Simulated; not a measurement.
# Quasiparticle gap of MoS2 (2H monolayer), part 2 of 3

How far does one-shot GW move the PBE gap of MoS2 (2H monolayer)?

PBE, then G0W0 on it, plane waves, PAW. Known limits of the many-body steps: finite bands, screening cutoff and k mesh; no spin-orbit coupling in G0W0; screening cutoff under 40 eV in some runs; crude mesh.

So far. Step 2 (Relaxing the structure): The program's warnings for this run: band table not solved further. Step 3 (Bands along the symmetry lines): Over mesh and path the gap is 1.656 eV, from k = Γ to k = (0.333, 0.333, 0.000). The least direct gap found is 1.675 eV, at k = (0.333, 0.333, 0.000).

## (4) The quasiparticle correction

G0W0 replaces the xc potential by a self-energy built once from the orbitals of the start. Levels are corrected in the window of bands that the input names, at points of the mesh.

This step: G0W0 on PBE, plane waves, PAW.

The input, input.yaml:

```yaml
crystal:
  lattice:
    - [3.1845368756, 0.0, 0.0]
    - [-1.5922684378, 2.7578898336, 0.0]
    - [0.0, 0.0, 29.5]
  atoms:
    - { symbol: Mo, position: [0.3333333333, 0.6666666667, 0.5] }
    - { symbol: S, position: [0.6666666667, 0.3333333333, 0.5529685483] }
    - { symbol: S, position: [0.6666666667, 0.3333333333, 0.4470314517] }
  periodic: [true, true, false]
kpoints:
  mp_grid: { grid: [12, 12, 1] }
hamiltonian:
  xc: pbe
scf:
  occupations: { method: fixed }
  convergence: { dr2_threshold: 1.0e-10 }
gw:
  n_empty_bands: 420
  ecut_chi: 80.0
  qp_bands: [v2, c2]
  qp_kpoints: band_edges
  screening: { model: contour_deformation }
```

On the command line:

```sh
$ dft run input.yaml --threads 3 --pin off --max-ram 64512MiB --backend cuda --events-out ev --progress --plain --runs-dir out --devices 1 --max-vram 24GiB  # rebuilt from the run's record
```

Numbers of over 12 decimals in the logs are rounded to 6 here.

The log of the run:

```text
GPUs: using 1 of 1 available (devices: 1).
[...]
GPU FFT provider: cuFFT
GPU libraries: cuBLAS 13.8.2, cuFFT 12.4.0, cuSOLVER 12.3.4
Crystal: 3 atoms, lattice volume = 259.087 Å³
Basis set: ecut = 420 eV, 5127 PW (Γ)
Bands: 17, of which v1, the nominal top of the filled ones, is band 13 counted from 1 (12 counted from 0)
Symmetry: 12 space group operations
[...]
k-points: 19 of 144 (time reversal used)
[...]
GPU buffer pool allocated for 115200 grid points (all kernels)
[...]
SCF iter   1: F=—  HF=-6762.806692 eV  |F-HF|=—  |Δ(HF+E_count)|=         —  Δρ=2.45e-3  dr2=4.79e-3  ethr=1.77e-3  ⟨swp⟩=7.2  Hψ=2231  notcnv=0  defer=35
[...]
SCF iter  11: F=-6762.816029 eV  HF=-6762.816029 eV  |F-HF|=2.00e-11  |Δ(HF+E_count)|=  4.09e-11  Δρ=5.17e-8  dr2=1.11e-11  ethr=1.00e-12  ⟨swp⟩=10.7  Hψ=1861  notcnv=0
SCF 1 converged in 11 iterations: F = -6762.816029 eV  dr2 = 1.11e-11
[...]
the band table was solved once the SCF had ended and its energy, with any forces and stress, was formed, with the checks that follow a solve (2900 applications of the Hamiltonian). They found nothing against the state; the energy, forces and stress were not computed again (output.eigenvalues in the input reference)
[...]
NSCF: frozen V_eff on 19 k-points
G₀W₀ screening: q 1/19
[... further progress lines ...]
SCF converged after 11 iterations
Free energy (F): -6762.816029 eV
[...]
Internal energy: -6762.816029 eV  (E = F + TS)
E sigma→0 (E₀):  -6762.816029 eV
Fermi energy:    -5.940386 eV
[...]
--- Band table (eV; the first three rows and the last of 19) ---
  k-point 0: bands = [... 9 lower, -7.7059, -7.4454, -7.4454, -5.9404, -3.1864, -3.1864, -2.9383, -2.9383]
  k-point 1: bands = [... 9 lower, -8.1988, -7.6077, -7.1086, -5.9924, -3.3195, -3.2140, -3.0536, -3.0077]
  k-point 2: bands = [... 9 lower, -8.1454, -7.9905, -7.0159, -6.2266, -3.6436, -3.3730, -3.3219, -2.5977]
  k-point 18: bands = [... 9 lower, -9.4829, -8.8025, -8.0814, -5.9599, -4.2846, -2.8793, -2.4124, -1.0961]
--- G₀W₀: contour deformation, 7 samples at zero and on the imaginary axis and 3 off it, 144 q-points, 420 empty bands' worth ---
  eigenvalues of the whole cell's RPA ε∞ on this k-mesh (on a slab, of 1 + 4πα/V) = 1.1669, 3.8999, 3.8999; static W/v taken at q = 0 is 0.484686
  gw.qp_kpoints: band_edges: 16 of 19 stored k-points solved, in 1 pass; an edge of the gap read off the rows below is read off those points alone
    valence top: of the k-points left out ik 11 came nearest to being solved in a further pass, in band 13 (counted from 1, as in the quasiparticle table): it holds the edge there only if its correction is more favourable than any solved in that band by at least 0.485 eV; those differ by 0.252 eV
    conduction bottom: of the k-points left out ik 16 came nearest to being solved in a further pass, in band 14 (counted from 1, as in the quasiparticle table): it holds the edge there only if its correction is more favourable than any solved in that band by at least 0.397 eV; those differ by 0.213 eV
    ik  band        ε_KS         Σx   Σc(E_QP)       V_xc       Z   E_QP_lin       E_QP  E_QP is
     0    12     -7.4454   -20.2028     1.5291   -18.5807  0.7153    -7.5386    -7.5383  root
     0    13     -5.9404   -18.6036     0.8291   -17.6675  0.7167    -6.0477    -6.0475  root
     0    14     -3.1864   -13.7111    -4.0046   -18.4392  0.7179    -2.4461    -2.4629  root
     0    15     -3.1864   -13.7111    -4.0046   -18.4392  0.7179    -2.4461    -2.4629  root
     1    12     -7.1086   -18.5800     1.9221   -16.3395  0.7197    -7.4299    -7.4270  root
     1    13     -5.9924   -18.7921     0.8615   -17.8322  0.7160    -6.0911    -6.0908  root
     1    14     -3.3195   -13.7148    -4.0279   -18.4769  0.7220    -2.5686    -2.5853  root
     1    15     -3.2140   -13.5786    -3.9074   -18.1320  0.7069    -2.5526    -2.5679  root
     2    12     -7.0159   -17.9989     2.1366   -15.4532  0.7201    -7.4299    -7.4250  root
     2    13     -6.2266   -19.1688     0.9864   -18.0983  0.7134    -6.3109    -6.3106  root
     2    14     -3.6436   -13.2121    -3.7935   -17.6407  0.7168    -2.9956    -3.0084  root
     2    15     -3.3730   -13.7714    -4.1437   -18.6713  0.7259    -2.5993    -2.6169  root
     3    12     -7.2570   -18.0397     2.3234   -15.2889  0.7131    -7.6904    -7.6844  root
     3    13     -6.6560   -19.1937     1.1571   -17.9490  0.7090    -6.7437    -6.7435  root
     3    14     -3.7705   -13.4765    -3.8560   -17.9884  0.7167    -3.1011    -3.1147  root
     3    15     -3.5894   -14.6272    -3.8899   -19.2241  0.7097    -2.8660    -2.8825  root
     4    12     -7.3097   -19.4970     1.9900   -17.2811  0.7114    -7.5371    -7.5356  root
     4    13     -6.9033   -18.7489     1.2564   -17.3616  0.7091    -7.0347    -7.0342  root
     4    14     -3.7345   -15.3782    -4.0400   -20.1806  0.7091    -2.9531    -2.9721  root
     4    15     -3.6077   -14.2221    -4.1095   -19.0356  0.7092    -2.8865    -2.9037  root
     5    12     -7.0186   -19.0292     1.9604   -16.7936  0.7178    -7.2959    -7.2938  root
     5    13     -6.7339   -18.1952     1.2451   -16.7463  0.7178    -6.9388    -6.9377  root
     5    14     -3.7374   -16.2237    -4.2656   -21.3113  0.7058    -2.8924    -2.9153  root
     5    15     -3.3447   -15.1971    -4.4517   -20.4018  0.6981    -2.5684    -2.5917  root
     6    12     -6.9192   -18.8206     1.9581   -16.5669  0.7199    -7.2173    -7.2149  root
     6    13     -6.5680   -17.9827     1.2217   -16.5262  0.7227    -6.8041    -6.8027  root
     6    14     -3.7089   -16.6192    -4.3763   -21.8433  0.7037    -2.8361    -2.8611  root
     6    15     -3.1981   -15.8361    -4.6482   -21.2602  0.6907    -2.3945    -2.4222  root
     7    12     -6.9160   -18.2634     2.0233   -15.8679  0.7223    -7.2921    -7.2882  root
     7    13     -6.1364   -19.0931     0.9433   -18.0636  0.7143    -6.2227    -6.2225  root
     7    14     -3.5466   -13.2858    -3.7953   -17.7166  0.7149    -2.8980    -2.9111  root
     7    15     -3.4595   -13.7618    -4.0971   -18.6135  0.7261    -2.6878    -2.7049  root
     8    12     -6.9432   -18.2081     2.1596   -15.6473  0.7202    -7.3490    -7.3444  root
     8    13     -6.4815   -19.3674     1.0944   -18.1989  0.7103    -6.5558    -6.5556  root
     8    14     -3.8374   -13.3313    -3.7193   -17.6902  0.7194    -3.1857    -3.1979  root
     8    15     -3.4788   -14.3111    -3.9645   -18.9699  0.7085    -2.7680    -2.7845  root
     9    12     -7.2330   -18.4588     2.3040   -15.7611  0.7128    -7.6316    -7.6267  root
     9    13     -6.7843   -19.4197     1.2335   -18.1077  0.7078    -6.8631    -6.8629  root
     9    14     -3.9009   -13.9088    -3.8022   -18.3879  0.7182    -3.2103    -3.2239  root
     9    15     -3.5271   -14.9031    -4.1657   -19.8063  0.7052    -2.7701    -2.7896  root
[...]
15    12     -7.8139   -19.1842     2.5882   -16.2435  0.6964    -8.1711    -8.1663  root
    15    13     -6.2615   -18.9738     0.8016   -18.0980  0.7191    -6.3358    -6.3356  root
    15    14     -3.8211   -16.3425    -4.0120   -21.1405  0.7060    -3.0148    -3.0351  root
    15    15     -2.9139   -15.5362    -4.7526   -21.0436  0.6889    -2.1291    -2.1591  root
    17    12     -7.8942   -19.4141     2.6273   -16.4482  0.6934    -8.2373    -8.2328  root
    17    13     -6.1517   -19.1834     0.5549   -18.6159  0.7179    -6.1641    -6.1641  root
    17    14     -4.0421   -16.1982    -3.7388   -20.6944  0.7115    -3.2679    -3.2847  root
    17    15     -2.7883   -12.8812    -4.4502   -18.0877  0.7159    -2.0108    -2.0319  root
    18    12     -8.0814   -19.8742     2.7181   -16.8524  0.6848    -8.3893    -8.3852  root
    18    13     -5.9599   -19.2197     0.3445   -18.8921  0.7195    -5.9431    -5.9431  root
    18    14     -4.2846   -16.2193    -3.5382   -20.5053  0.7162    -3.5222    -3.5368  root
    18    15     -2.8793   -12.6885    -4.4051   -17.8437  0.7182    -2.1091    -2.1291  root
```

Wall time 87 s (1 × NVIDIA H100 80GB HBM3 (shared by 3 runs) with 3 threads of AMD EPYC 7R13 (Zen 3), shared host); peak memory 2.6 GiB; 2.5 min of CPU time.

This step gave:

- bands summed: 433
- plane waves in the screening matrix: 421
- q-points in the mesh: 144
- G0W0 gap over the corrected points: 2.406 eV
- k of the valence top: 0.3333, 0.3333, 0
- k of the conduction bottom: 0.3333, 0.3333, 0
- starting gap on the mesh: 1.656 eV
- Z at the valence top: 0.7195
- Z at the conduction bottom: 0.7162
- least direct G0W0 gap over the corrected points: 2.406 eV

Over 16 of 19 irreducible mesh points the G0W0 gap is 2.406 eV, direct, at k = (0.333, 0.333, 0.000). The PBE gap of this run on the mesh is 1.656 eV. Other states bound it: the two that bound the G0W0 gap lie 1.675 eV apart in PBE, so state for state the correction is 2.406 − 1.675 = +0.731 eV, while gap against gap it is 2.406 − 1.656 = +0.750 eV. The start of this run differs from the step before in mesh (9×9×1 and 12×12×1).

Labels follow the order of the start: v1 is the top filled band, c1 the lowest empty one; levels that stay degenerate share a row, the window can cut a multiplet, doubted levels are not marked in this list, bands outside the window were not corrected, and the list may be a part of the corrected levels. The levels before and after the correction (eV, zero at the valence-band top of each column):

```
           conduction bottom  valence top
Kohn-Sham               1.66         0.00
     G0W0               2.41         0.00
```

```
                        level  occupation  energy (eV)
Kohn-Sham  (0.333 0.333 0) v2           2       -2.141
Kohn-Sham  (0.333 0.333 0) v1           2       -0.020
Kohn-Sham  (0.333 0.333 0) c1           0        1.656
Kohn-Sham  (0.333 0.333 0) c2           0        3.061
     G0W0  (0.333 0.333 0) v2           2       -2.442
     G0W0  (0.333 0.333 0) v1           2        0.000
     G0W0  (0.333 0.333 0) c1           0        2.406
     G0W0  (0.333 0.333 0) c2           0        3.814
```

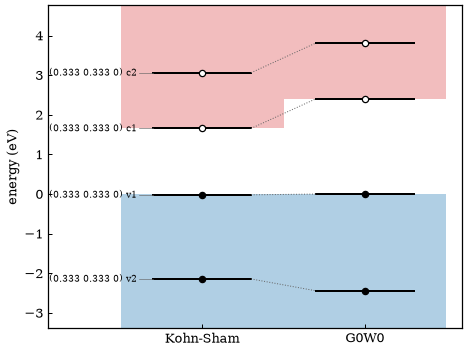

Levels before and after the correction. Shaded: valence and conduction bands. Filled marks are occupied levels, open marks empty ones.

The parts of the quasiparticle energy for the two states that bound the G0W0 gap, in eV on the run's own scale (QP = start + Σx + Σc − Vxc, with Σc at the quasiparticle energy):

```
             edge                      k  band   start       Σx      Σc      Vxc      Z      QP
      valence top  (0.333, 0.333, 0.000)    13  −5.960  −19.220   0.344  −18.892  0.720  −5.943
conduction bottom  (0.333, 0.333, 0.000)    14  −4.285  −16.219  −3.538  −20.505  0.716  −3.537
```

## (5) Spin-orbit coupling

This run has two-component orbitals with spin-orbit coupling.

This step: DFT, PBE with spin-orbit coupling, plane waves, PAW.

input.yaml, the sections that differ from step 4:

```yaml
kpoints:
  mp_grid: { grid: [9, 9, 1] }
  band_path:
    path:
      - [0, 0, 0]
      - [0.5, 0, 0]
      - [0.3333333333333, 0.3333333333333, 0]
      - [0, 0, 0]
    npoints: 10
scf:
  occupations: { method: fixed }
  n_extra_bands: 10
magnetization:
  noncollinear: true
  spin_orbit: true
output:
  eigenvalues: true
  forces: true
  stress: true
# crystal, hamiltonian: as in step 4
# gw: removed
```

The log of the run:

```text
[...]
GPUs: using 1 of 1 available (devices: 1).
[...]
non-collinear run that drives no moment, with spin-orbit: no starting moment large enough to seed its density (crystal.atoms[].spin), no starting occupations that ask for one, no magnetisation constraint and no magnetic field, so the semilocal B_xc is pinned to zero
[...]
GPU FFT provider: cuFFT
GPU libraries: cuBLAS 13.8.2, cuFFT 12.4.0, cuSOLVER 12.3.4
Crystal: 3 atoms, lattice volume = 259.087 Å³
Basis set: ecut = 420 eV, 5127 PW (Γ), exchange–correlation on 48×48×400 points (8 copies of the dense FFT grid, shifted against one another)
Bands: 36, of which v1, the nominal top of the filled ones, is band 26 counted from 1 (25 counted from 0)
Symmetry: 12 space group operations + 12 with time reversal
[...]
k-points: 12 of 81 (time reversal used)
Projection manifold: j_resolved (fully-relativistic pseudo-atomic orbitals)
[...]
GPU buffer pool allocated for 115200 grid points (all kernels)
[...]
SCF iter   1: F=—  HF=-6765.489179 eV  |F-HF|=—  |Δ(HF+E_count)|=         —  Δρ=4.08e-2  dr2=6.71e0  dr2_m=0.00e0 (ungated)  ethr=3.10e-3  |M|=0.00e0 ∫|m|=0.00e0 μB  |m|>n=0.0e0 m-floor=0.0e0 τ_xc=0.0e0  β_m=0.30  ⟨swp⟩=7.7  Hψ=2716  notcnv=0  defer=60
[...]
SCF iter  10: F=-6763.994423 eV  HF=-6763.994423 eV  |F-HF|=6.28e-9  |Δ(HF+E_count)|=  1.04e-10  Δρ=3.06e-6  dr2=1.72e-8  dr2_m=0.00e0 (ungated)  ethr=3.85e-10  |M|=0.00e0 ∫|m|=0.00e0 μB  |m|>n=0.0e0 m-floor=0.0e0 τ_xc=0.0e0  ⟨swp⟩=31.6  Hψ=4306  notcnv=0
SCF 1 converged in 10 iterations: F = -6763.994423 eV  dr2 = 1.72e-8
[...]
SCF converged after 10 iterations
Magnetization: |M| = 0.0000 μB,  M = (+0.0000, +0.0000, +0.0000) μB
Absolute magnetization: 0.0000 μB (∫|m|)
  site 0: m = (+0.0000, +0.0000, +0.0000) μB, |m| = 0.0000 μB  (R = 1.00 Å)
  site 1: m = (+0.0000, +0.0000, +0.0000) μB, |m| = 0.0000 μB  (R = 1.00 Å)
  site 2: m = (+0.0000, +0.0000, +0.0000) μB, |m| = 0.0000 μB  (R = 1.00 Å)
Free energy (F): -6763.994423 eV
[...]
Internal energy: -6763.994423 eV  (E = F + TS)
E sigma→0 (E₀):  -6763.994423 eV
Fermi energy:    -5.883806 eV
[...]
--- Forces (eV/Å), atoms counted from 1 ---
  atom   1  Mo    -0.00000000    -0.00000000     0.00000000
  atom   2  S      0.00000000    -0.00000000     0.00426528
  atom   3  S      0.00000000    -0.00000000    -0.00426528
  max |Σ_I F_I| component: 9.25e-17 eV/Å
--- 2D stress c σ (N/m, compression-positive) ---
        0.015448      -0.000000       0.000000
       -0.000000       0.015448       0.000000
        0.000000       0.000000       0.000000
  P = ½ c Tr σ = 0.0154 N/m
--- Band table (eV; the first three rows and the last of 12) ---
  k-point 0: bands = [... 22 lower, -7.4033, -7.4033, -5.9356, -5.9356, -3.2284, -3.2284, -3.1490, -3.1490, ... 6 higher]
  k-point 1: bands = [... 22 lower, -7.0324, -7.0324, -6.0397, -6.0397, -3.4011, -3.4011, -3.3448, -3.3448, ... 6 higher]
  k-point 2: bands = [... 22 lower, -7.1565, -7.1565, -6.5051, -6.5051, -3.7734, -3.7734, -3.5065, -3.5065, ... 6 higher]
  k-point 11: bands = [... 22 lower, -8.0943, -8.0706, -6.0327, -5.8838, -4.2874, -4.2844, -2.8947, -2.8635, ... 6 higher]
```

The job ended after 8.4 s (1 × NVIDIA H100 80GB HBM3 (shared by 3 runs) with 3 threads; peak memory 1.2 GiB).

Numbers from this step:

| Quantity | Value |
| --- | --- |
| filled bands | 26 |
| gap | 1.596 eV |
| valence top at | K |
| conduction bottom at | K |
| least direct gap | 1.596 eV |
| cell height | 29.5 Å |
| thickness between outer atoms | 3.125 Å |
| ionisation potential (top face) | 5.884 eV |
| electron affinity (top face) | 4.287 eV |

Over mesh and path the gap is 1.596 eV, direct, at k = (0.333, 0.333, 0.000). PBE+SOC against PBE: 1.596 − 1.656 = −0.060 eV. Mesh, set of files and cutoff are the same, but the valence top lies at another k point, so this need not be the shift of one pair of states.

[end of part 2 of 3]

[Paths, hosts, dates, memory and timing lines, banners, echoed tables and standing remarks are left out of the program output.]

[Logs are printed without paths, hosts, clocks, repeated set-up lines and the standing remarks that a program may print on its own settings, such as how far it seeks lower states.]

[Runs of the session that timed out or met a known fault of the program may be left out.]

[Cells called generated may have been cut or substituted from an entry of the Crystallography Open Database or the Materials Project.]

[Hosts, paths, dates, database ids (printed as entryN), source tags and the programs' standing remarks are cut or masked in the printed files.]
